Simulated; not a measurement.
## I(V) of Au(100) / 5.5 Å vacuum / Pt(100)

Wanted: I(V), the biased transmission and the potential profile of Au(100) / 5.5 Å vacuum / Pt(100).

Main program and level: unnamed code; plane-wave DFT, PBE, PAW files; density and current solved under bias between two reservoirs (Landauer), atoms on ideal sites.

### Step 1. Starting point

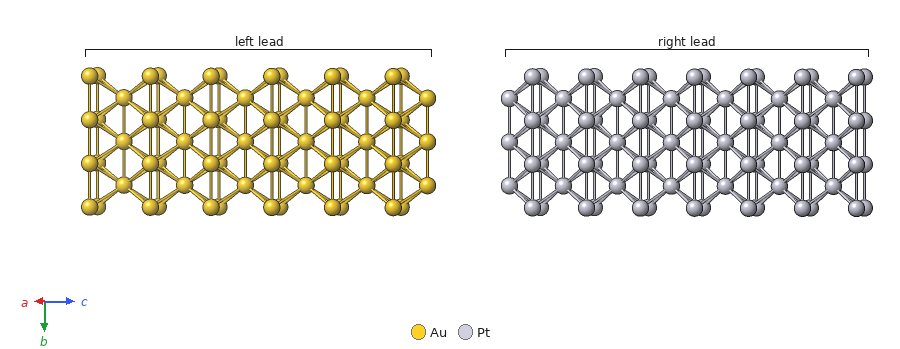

The starting structure, seen from the side, with the c axis across the page (gold yellow, platinum light grey). 1×3×1 cells are drawn. Some periodic images of atoms are drawn too.

The cell holds 26 atoms: 12 Au and 14 Pt. Cell: a = 2.884 Å, b = 2.884 Å, c = 65.504 Å, α = 90.0°, β = 90.0°, γ = 90.0°. It derives from Au and Pt. Regions: left lead, 12 atoms (12 Au); right lead, 14 atoms (14 Pt). Vacuum lies along c.

### Step 2. The bias sweep

The density is solved on a 7×7 mesh with one point along the slab's normal, since vacuum closes the cell; the transmission takes a finer 14×14 mesh, because tunnelling weighs small parts of the zone. The current is taken at 300 K, and the energy step of 0.036 eV resolves that Fermi function; the density is filled with the wider smearing of 0.1 eV, which the coarser mesh needs. The outer part of each lead acts as a reservoir. Both signs of the bias are run because the two electrodes differ.

input.yaml

```yaml
crystal:
  lattice:
    - [2.8837582304, 0.0, 0.0]
    - [0.0, 2.8837582304, 0.0]
    - [0.0, 0.0, 65.5037624064]
  atoms:
    - { symbol: Au, position: [0.0, 0.0, 0.1068640906] }
    - { symbol: Au, position: [0.5, 0.5, 0.1379939818] }
    - { symbol: Au, position: [0.0, 0.0, 0.1691238731] }
    - { symbol: Au, position: [0.5, 0.5, 0.2002537643] }
    - { symbol: Au, position: [0.0, 0.0, 0.2313836556] }
    - { symbol: Au, position: [0.5, 0.5, 0.2625135468] }
    - { symbol: Au, position: [0.0, 0.0, 0.2936434381] }
    - { symbol: Au, position: [0.5, 0.5, 0.3247733293] }
    - { symbol: Au, position: [0.0, 0.0, 0.3559032206] }
    - { symbol: Au, position: [0.5, 0.5, 0.3870331118] }
    - { symbol: Au, position: [0.0, 0.0, 0.4181630031] }
    - { symbol: Au, position: [0.5, 0.5, 0.4492928943] }
    - { symbol: Pt, position: [0.5, 0.5, 0.5332575369] }
    - { symbol: Pt, position: [0.0, 0.0, 0.5609404887] }
    - { symbol: Pt, position: [0.5, 0.5, 0.5886234404] }
    - { symbol: Pt, position: [0.0, 0.0, 0.6163063921] }
    - { symbol: Pt, position: [0.5, 0.5, 0.6439893438] }
    - { symbol: Pt, position: [0.0, 0.0, 0.6716722956] }
    - { symbol: Pt, position: [0.5, 0.5, 0.6993552473] }
    - { symbol: Pt, position: [0.0, 0.0, 0.727038199] }
    - { symbol: Pt, position: [0.5, 0.5, 0.7547211508] }
    - { symbol: Pt, position: [0.0, 0.0, 0.7824041025] }
    - { symbol: Pt, position: [0.5, 0.5, 0.8100870542] }
    - { symbol: Pt, position: [0.0, 0.0, 0.8377700059] }
    - { symbol: Pt, position: [0.5, 0.5, 0.8654529577] }
    - { symbol: Pt, position: [0.0, 0.0, 0.8931359094] }
kpoints:
  mp_grid: { grid: [7, 7, 1] }
hamiltonian:
  xc: pbe
scf:
  occupations: { method: fermi_dirac, width: 0.1 }
  max_iter: 80
output:
  current_voltage:
    leads: [[5, 7], [18, 20]]
    bias: [0.3, -0.3, 0.6, -0.6]
    kmesh: [14, 14]
    de: 0.036
    electrode_ends: [11, 12]
  write_potential: true
  write_density: true
  volumetric_format: npy
  elf: true
```

Command:

```sh
> dft run input.yaml --threads 4 --pin off --max-ram 15360MiB --backend cpu --events-out ev --progress --plain --runs-dir out
```

Numbers of over 12 decimals in the logs are rounded to 6 here.

Log:

```text
Engine: dft, aarch64-unknown-linux-gnu
Pseudopotentials: kind: paw
Pseudopotential: Au, paw, valence charge 19, recommended cutoff 420 eV (normal), Au.paw
Pseudopotential: Pt, paw, valence charge 18, recommended cutoff 420 eV (normal), Pt.paw
Functional definition: PBE
  parameter kappa = 0.804
  parameter beta = 0.066725
  exchange = pbe_x(kappa = kappa, mu = beta*pi^2/3)
  correlation = pbe_c(beta = beta)
Crystal: 26 atoms, lattice volume = 544.733 Å³
Basis set: ecut = 420 eV, 10583 PW (Γ)
Bands: 288, of which v1, the nominal top of the filled ones, is band 240 counted from 1 (239 counted from 0)
Symmetry: 8 space group operations
Space group: P4mm (ITA 99), of the structure as read, at distance tolerance 8.2e-5 Å
k-points: 10 of 49
Non-local potential: Au, projectors of the file, l = 0: 3, l = 1: 2, l = 2: 2, l = 3: 1
Non-local potential: Pt, projectors of the file, l = 0: 3, l = 1: 2, l = 2: 2, l = 3: 1
PAW form: soft (Blöchl's): semilocal exchange-correlation on the pseudo side does not see the compensation charge
PAW one-centre angular grid: Au, 590 points (default); XC on 64 Gauss nodes
PAW one-centre angular grid: Pt, 590 points (default); XC on 64 Gauss nodes
Initial density: superposition of atomic densities (neutral atoms: chi_scale 0, normalization atom), corrected by the library's trained network
Initial wavefunctions: pseudopotential atomic-orbital guess
Functional: x = pbe(κ = 0.804, μ = 0.219515), c = pbe(β = 0.066725)
SCF iter   1: F=—  HF=-333111.416932 eV  |F-HF|=—  |Δ(HF+E_count)|=         —  Δρ=1.43e-2  dr2=6.56e1  ethr=1.77e-3  ⟨swp⟩=6.8  Hψ=10923  notcnv=0  defer=156
preconditioner: auto → LDOS  [metal: Δε(μ)=0.026 eV  Ē_g=8.976 eV  σ=0.100 eV  W_gap=0.06  n_scr=186 (ndim 8)  ℏωp=26.2 eV  f_vac=0.213  D(μ)=21.36/eV (n_scr^D=178)  β→1.0]
SCF iter   2: F=—  HF=-333111.027158 eV  |F-HF|=—  |Δ(HF+E_count)|=   3.90e-1  Δρ=3.98e-3  dr2=3.27e0  ethr=1.77e-3  ⟨swp⟩=1.8  Hψ=3347  notcnv=0  defer=212
SCF iter   3: F=—  HF=-333111.002666 eV  |F-HF|=—  |Δ(HF+E_count)|=   2.45e-2  Δρ=1.03e-3  dr2=2.67e-2  ethr=6.81e-4  ⟨swp⟩=1.8  Hψ=2644  notcnv=0  defer=233
SCF iter   4: F=—  HF=-333111.003968 eV  |F-HF|=—  |Δ(HF+E_count)|=   1.30e-3  Δρ=3.00e-4  dr2=8.81e-3  ethr=5.56e-6  ⟨swp⟩=2.2  Hψ=3935  notcnv=0  defer=233
SCF iter   5: F=—  HF=-333111.003924 eV  |F-HF|=—  |Δ(HF+E_count)|=   4.41e-5  Δρ=1.47e-4  dr2=7.60e-4  ethr=1.84e-6  ⟨swp⟩=1.5  Hψ=2796  notcnv=0  defer=233
SCF iter   6: F=—  HF=-333111.003891 eV  |F-HF|=—  |Δ(HF+E_count)|=   3.25e-5  Δρ=6.10e-5  dr2=1.09e-4  ethr=1.58e-7  ⟨swp⟩=2.1  Hψ=4020  notcnv=0  defer=233
SCF iter   7: F=—  HF=-333111.003884 eV  |F-HF|=—  |Δ(HF+E_count)|=   7.70e-6  Δρ=2.26e-5  dr2=1.10e-5  ethr=2.27e-8  ⟨swp⟩=2.0  Hψ=3689  notcnv=0  defer=233
SCF iter   8: F=—  HF=-333111.003013 eV  |F-HF|=—  |Δ(HF+E_count)|=   8.70e-4  Δρ=9.92e-6  dr2=2.18e-6  ethr=2.29e-9  ⟨swp⟩=1.9  Hψ=3656  notcnv=0  defer=229
SCF iter   9: F=—  HF=-333111.003013 eV  |F-HF|=—  |Δ(HF+E_count)|=   5.65e-8  Δρ=5.07e-6  dr2=3.72e-7  ethr=4.54e-10  ⟨swp⟩=2.0  Hψ=3917  notcnv=0  defer=229
SCF iter  10: F=-333111.003013 eV  HF=-333111.003013 eV  |F-HF|=3.46e-8  |Δ(HF+E_count)|=   4.73e-8  Δρ=1.85e-6  dr2=4.38e-8  ethr=2.08e-11  ⟨swp⟩=13.8  Hψ=12941  notcnv=0
SCF 1 converged in 10 iterations: F = -333111.003013 eV  dr2 = 4.38e-8
  greatest PAW one-centre occupation: 1.000 electrons in one spin orbital (limit 2), on the Au atom at site 9 (counted from 0), in its partial waves of l = 0
bias +0 V, iteration  1: dr2 3.33e-1 eV, mean Fermi level 15.5028 eV
bias +0 V, iteration  2: dr2 1.39e-2 eV, mean Fermi level 15.5041 eV
bias +0 V, iteration  3: dr2 2.10e-3 eV, mean Fermi level 15.5061 eV
bias +0 V, iteration  4: dr2 1.15e-4 eV, mean Fermi level 15.5062 eV
bias +0 V, iteration  5: dr2 2.83e-5 eV, mean Fermi level 15.5063 eV
bias +0 V, iteration  6: dr2 6.54e-6 eV, mean Fermi level 15.5063 eV
bias +0 V, iteration  7: dr2 3.12e-7 eV, mean Fermi level 15.5063 eV
bias +0 V, iteration  8: dr2 5.63e-8 eV, mean Fermi level 15.5063 eV
bias +0.3 V, iteration  1: dr2 4.22e1 eV, mean Fermi level 15.6186 eV
bias +0.3 V, iteration  2: dr2 9.92e0 eV, mean Fermi level 15.5587 eV
bias +0.3 V, iteration  3: dr2 9.28e-2 eV, mean Fermi level 15.5050 eV
bias +0.3 V, iteration  4: dr2 4.67e-3 eV, mean Fermi level 15.5086 eV
bias +0.3 V, iteration  5: dr2 2.18e-6 eV, mean Fermi level 15.5096 eV
bias +0.3 V, iteration  6: dr2 2.99e-6 eV, mean Fermi level 15.5097 eV
bias +0.3 V, iteration  7: dr2 1.30e-6 eV, mean Fermi level 15.5097 eV
bias +0.3 V, iteration  8: dr2 4.37e-7 eV, mean Fermi level 15.5097 eV
bias +0.3 V, iteration  9: dr2 1.17e-7 eV, mean Fermi level 15.5097 eV
bias +0.3 V, iteration 10: dr2 2.74e-9 eV, mean Fermi level 15.5097 eV
bias -0.3 V, iteration  1: dr2 1.82e-4 eV, mean Fermi level 15.5030 eV
bias -0.3 V, iteration  2: dr2 5.44e-6 eV, mean Fermi level 15.5030 eV
bias -0.3 V, iteration  3: dr2 1.34e-6 eV, mean Fermi level 15.5029 eV
bias -0.3 V, iteration  4: dr2 2.47e-6 eV, mean Fermi level 15.5030 eV
bias -0.3 V, iteration  5: dr2 2.39e-7 eV, mean Fermi level 15.5029 eV
bias -0.3 V, iteration  6: dr2 1.27e-8 eV, mean Fermi level 15.5029 eV
bias +0.6 V, iteration  1: dr2 5.50e-4 eV, mean Fermi level 15.5131 eV
bias +0.6 V, iteration  2: dr2 3.57e-5 eV, mean Fermi level 15.5130 eV
bias +0.6 V, iteration  3: dr2 7.04e-6 eV, mean Fermi level 15.5137 eV
bias +0.6 V, iteration  4: dr2 1.13e-6 eV, mean Fermi level 15.5135 eV
bias +0.6 V, iteration  5: dr2 7.39e-8 eV, mean Fermi level 15.5136 eV
bias -0.6 V, iteration  1: dr2 1.16e-3 eV, mean Fermi level 15.4992 eV
bias -0.6 V, iteration  2: dr2 1.29e-4 eV, mean Fermi level 15.4993 eV
bias -0.6 V, iteration  3: dr2 1.09e-5 eV, mean Fermi level 15.4993 eV
bias -0.6 V, iteration  4: dr2 1.04e-6 eV, mean Fermi level 15.4994 eV
bias -0.6 V, iteration  5: dr2 5.31e-8 eV, mean Fermi level 15.4994 eV
transmission: 144 of 1440 steps passed
transmission: 293 of 1440 steps passed
[...]
transmission: 1512 of 1512 steps passed
WARN: The output density's exchange-correlation potential varies sharply where the density is thin. Do not read a vacuum level from v_tot or v_xc, or from such a field of the output density. On a cell that repeats whose density bears no net charge and no dipole along the vacuum's axis use v_es (v_loc + v_h of the components); under efield.dipole_correction with no amplitude use v_es + v_field, which holds any externa [...]
SCF converged after 10 iterations
Free energy (F): -333111.003013 eV
Harris-Foulkes:  -333111.003013 eV  (|F-HF|=3.46e-8)
Internal energy: -333110.261217 eV  (E = F + TS)
E sigma→0 (E₀):  -333110.632115 eV
Entropy (-TS):   -0.741797 eV (-28.531 meV/atom)
Fermi energy:    15.494254 eV
--- Per-component energies (eV) ---
  E_band       = -7370.673575
  E_kinetic    = 16194.777517
  E_local      = -795262.008438  (includes V_loc(G=0)·N_el)
  E_nonlocal   = 3692.087135
  E_hartree    = 391964.279315
  E_xc         = -6402.084509
  E_vxc        = -7543.791096  (∫ρ·V_xc dr)
  E_paw        = -248838.865477  (= ΣΔE_a)
  E_vpaw       = -8380.360932  (= ΣTr[D̂ρ^β])
  E_aug_tail   = 0.020626  (compensation charges beyond the density's cutoff)
  E_ewald      = 305541.532614
  E_smearing   = -0.741797  (= −TS)
  E_closure    = 0.000000  (closes the sum)
  Σ components = -333111.003013   (vs F -333111.003013, Δ=0.00e0)
--- Band table (eV; the first three rows and the last of 10) ---
  k-point 0: bands = [... 236 lower, 14.4747, 14.4944, 14.5191, 14.5191, 14.7683, 15.0152, 15.0152, 15.0228, ... 44 higher]
  k-point 1: bands = [... 236 lower, 14.3987, 14.4272, 14.5254, 14.5996, 14.6821, 14.7583, 14.7872, 15.0379, ... 44 higher]
  k-point 2: bands = [... 236 lower, 14.6774, 14.7399, 14.8615, 14.9487, 14.9580, 15.2100, 15.2759, 15.4913, ... 44 higher]
  k-point 9: bands = [... 236 lower, 16.2534, 16.8108, 17.1471, 17.5284, 17.6320, 18.0622, 18.1869, 18.2053, ... 44 higher]
--- Current–voltage curve ---
  leads      : [5, 7] from 7.00 to 29.43 and [18, 20] from 34.93 to 58.50 Å, reservoirs outside 21.27 and 43.50
  electrodes : end at 29.43 and 34.93 Å
  density    : 302 bands, filled at a thermal energy of 1.000e-1 eV; current at 300 K
  bias (V)   current (A)   every other point   every other energy   edges, levels   drop (V)   electrons moved   misfit (meV)   iterations
        +0      0.0000e0            0.0000e0             0.0000e0        0.0000e0     +0.000            0.00e0          194.0   8
      +0.3     3.0000e-7           2.8517e-7            2.9995e-7       2.6827e-9     +0.297           4.85e-3          192.2   10
      -0.3    -3.4597e-7          -3.3052e-7           -3.4782e-7       7.2897e-9     -0.297          -4.84e-3          195.2   6
      +0.6     5.7539e-7           5.5496e-7            5.7535e-7       3.2486e-9     +0.595           9.71e-3          190.4   5
      -0.6    -7.5638e-7          -7.1656e-7           -7.5984e-7       7.8802e-9     -0.593          -9.63e-3          196.7   5
  At 0 V the conductance is 1.0653e-6 S, 1.2810e13 S/m².
```

Run time: 18 min. Hardware: 4 threads of Arm Neoverse V2, shared host; peak memory 4.2 GiB; 56 min of CPU time.

This step gave:

```yaml
free_energy: -333111.0030 eV
energy_at_zero_smearing: -333110.6321 eV
fermi_energy: 15.49 eV
conductance_at_0_v: 1.28e13 S/m²
conductance_at_0_v_per_cell: 0.01375 G₀
current_at_0p3_v: 3.00e-7 A
voltage_drop_at_0p3_v: 0.2975 V
current_at_minus_0p3_v: -3.46e-7 A
voltage_drop_at_minus_0p3_v: -0.2967 V
current_at_0p6_v: 5.75e-7 A
voltage_drop_at_0p6_v: 0.5950 V
current_at_minus_0p6_v: -7.56e-7 A
voltage_drop_at_minus_0p6_v: -0.5930 V
cell_area: 8.316 Å²
i_v_at_the_lowest_positive_bias_per_cell: 0.01291 G₀
```

Cell area 8.316 Å². The current through one cell, I by bias:

| bias (V) | current through one cell, I (μA) |
| --- | --- |
| -0.600 | -0.756 |
| -0.300 | -0.346 |
| 0.000 | 0 |
| 0.300 | 0.300 |
| 0.600 | 0.575 |

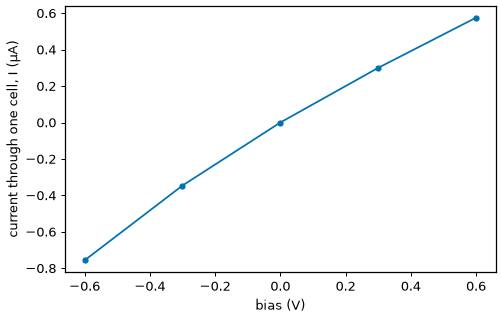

Current through one cell, I against bias.

Curves for up to five of the biases; the window between the two Fermi levels is ±V/2. Table of transmission per spin, zone mean by energy, zero at the mean Fermi level; read off at these points:

| energy (eV) | 0 V | 0.3 V | -0.3 V | 0.6 V | -0.6 V |
| --- | --- | --- | --- | --- | --- |
| -0.50 | - | - | - | 0.0113 | 0.0250 |
| -0.43 | - | 0.0119 | 0.0153 | 0.0131 | 0.0204 |
| -0.40 | - | 0.0120 | 0.0149 | 0.0122 | 0.0182 |
| -0.30 | - | 0.0138 | 0.0151 | 0.0117 | 0.0168 |
| -0.29 | - | 0.0144 | 0.0149 | 0.0118 | 0.0168 |
| -0.20 | 0.0133 | 0.0124 | 0.0144 | 0.0119 | 0.0198 |
| -0.14 | 0.0149 | 0.0127 | 0.0141 | 0.0118 | 0.0161 |
| -0.10 | 0.0139 | 0.0130 | 0.0143 | 0.0115 | 0.0160 |
| 0.00 | 0.0137 | 0.0128 | 0.0160 | 0.0121 | 0.0154 |
| 0.10 | 0.0140 | 0.0126 | 0.0146 | 0.0125 | 0.0160 |
| 0.20 | 0.0155 | 0.0135 | 0.0153 | 0.0131 | 0.0166 |
| 0.22 | 0.0166 | 0.0136 | 0.0154 | 0.0132 | 0.0169 |
| 0.30 | - | 0.0139 | 0.0153 | 0.0137 | 0.0165 |
| 0.36 | - | 0.0144 | 0.0175 | 0.0142 | 0.0169 |
| 0.40 | - | 0.0147 | 0.0154 | 0.0145 | 0.0169 |
| 0.50 | - | - | - | 0.0153 | 0.0182 |

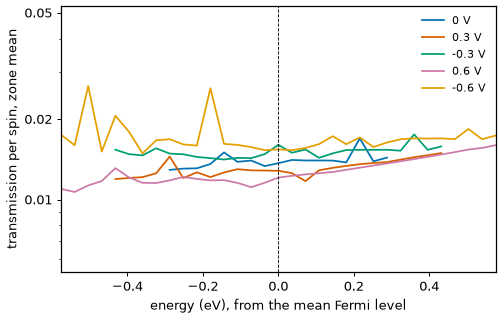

Transmission per spin, zone mean against energy.

The open channels of the leads at 0 V, zone mean by energy, zero at the Fermi level:

| energy (eV) | channels left | channels right |
| --- | --- | --- |
| -0.288 | 0.883 | 2.63 |
| -0.252 | 0.862 | 2.65 |
| -0.216 | 0.862 | 2.53 |
| -0.180 | 0.883 | 2.53 |
| -0.144 | 0.903 | 2.49 |
| -0.108 | 0.903 | 2.38 |
| -0.072 | 0.903 | 2.13 |
| -0.036 | 0.903 | 2.03 |
| 0.000 | 0.944 | 1.87 |
| 0.036 | 0.944 | 1.87 |
| 0.072 | 0.944 | 1.84 |
| 0.108 | 0.944 | 1.86 |
| 0.144 | 0.944 | 1.78 |
| 0.180 | 0.944 | 1.70 |
| 0.216 | 0.964 | 1.62 |
| 0.252 | 0.985 | 1.62 |
| 0.288 | 0.985 | 1.60 |

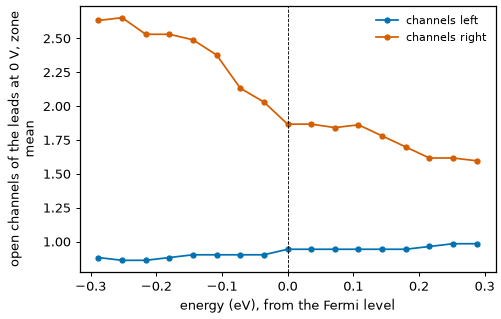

Open channels of the leads at 0 V, zone mean, plotted against energy.

The Hartree potential energy less that at 0 V, planar mean by z:

| z (Å) | 0.3 V (eV) | -0.3 V (eV) | 0.6 V (eV) | -0.6 V (eV) |
| --- | --- | --- | --- | --- |
| 0 | 0.00369 | -0.00505 | 0.00444 | -0.0096 |
| 5 | 0.136 | -0.140 | 0.272 | -0.277 |
| 10 | 0.153 | -0.152 | 0.307 | -0.305 |
| 15 | 0.153 | -0.153 | 0.306 | -0.306 |
| 20 | 0.151 | -0.150 | 0.303 | -0.302 |
| 25 | 0.152 | -0.152 | 0.304 | -0.303 |
| 30 | 0.149 | -0.148 | 0.298 | -0.296 |
| 35 | -0.146 | 0.146 | -0.292 | 0.291 |
| 40 | -0.146 | 0.146 | -0.292 | 0.292 |
| 45 | -0.146 | 0.146 | -0.291 | 0.290 |
| 50 | -0.146 | 0.146 | -0.292 | 0.292 |
| 55 | -0.147 | 0.147 | -0.293 | 0.293 |
| 60 | -0.139 | 0.141 | -0.280 | 0.281 |
| 65 | -0.00992 | 0.00895 | -0.0229 | 0.0183 |

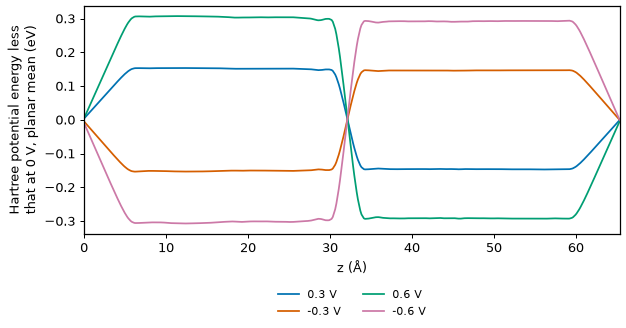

Hartree potential energy less that at 0 V, planar mean against z.

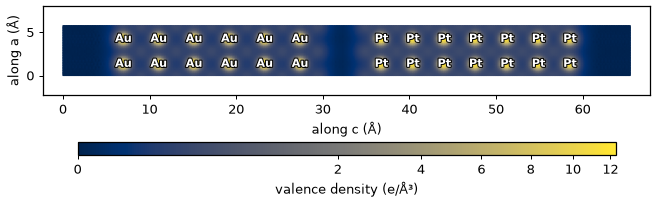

Valence density in the ca plane at fractional y = 0.000, with atoms of Au and Pt within 0.2 Å of it. It is the smooth field of the valence electrons, not physical close to the nuclei. The map starts off the cell's origin, so that atoms lie inside it. The colour scale is stretched toward low values.

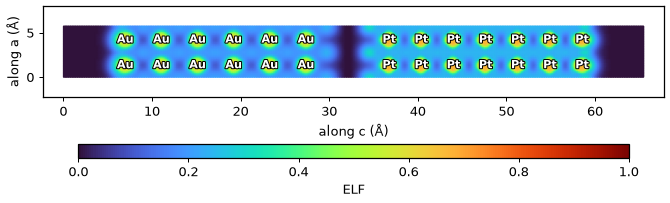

ELF in the ca plane at fractional y = 0.000, with atoms of Au and Pt within 0.2 Å of it. It is the smooth field of the valence electrons, not physical close to the nuclei. The map starts off the cell's origin, so that atoms lie inside it.

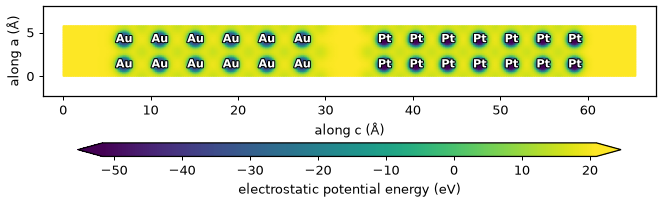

Electrostatic potential energy in the ca plane at fractional y = 0.000, with atoms of Au and Pt within 0.2 Å of it. With pseudopotentials it is smooth inside the atoms' cores, unlike the true potential. The map starts off the cell's origin, so that atoms lie inside it.

The biased cycles converged, and the potential of a lead differs from one period to the next by at most 197 meV, more than the few hundredths of an eV wanted.

By hand: at 0.6 V the transmission averages 0.0123 per spin between −V/2 and V/2, so I ≈ G0 T V = 7.748×10⁻⁵ S × 0.0123 × 0.6 V = 5.7e-7 A, against 5.8e-7 A from the program's sum.

### Step 3. Differences of the sweep

This step: plane-wave DFT, PBE, PAW files; density and current solved under bias between two reservoirs (Landauer), differences of the sweep.

Table of dI/dV by differences by bias:

| bias (V) | dI/dV by differences (G0 a cell) |
| --- | --- |
| -0.450 | 0.0177 |
| -0.150 | 0.0149 |
| 0.150 | 0.0129 |
| 0.450 | 0.0118 |

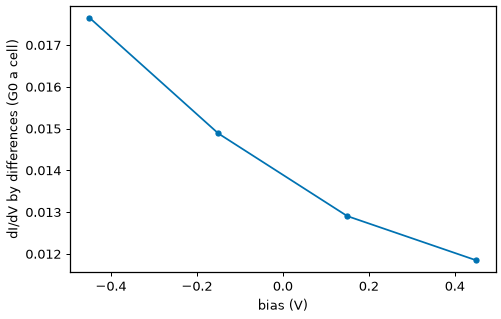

dI/dV by differences, plotted against bias.

Rectification, by row:

| \|V\| (V) | I(+V) / \|I(-V)\| |
| --- | --- |
| 0.3 | 0.8671 |
| 0.6 | 0.7607 |

(Continued in part 2 of 2.)

[Logs are printed without paths, hosts, clocks, repeated set-up lines and the standing remarks that a program may print on its own settings, such as how far it seeks lower states.]

[Hosts, paths, dates, database ids (printed as entryN), source tags and the programs' standing remarks are cut or masked in the printed files.]
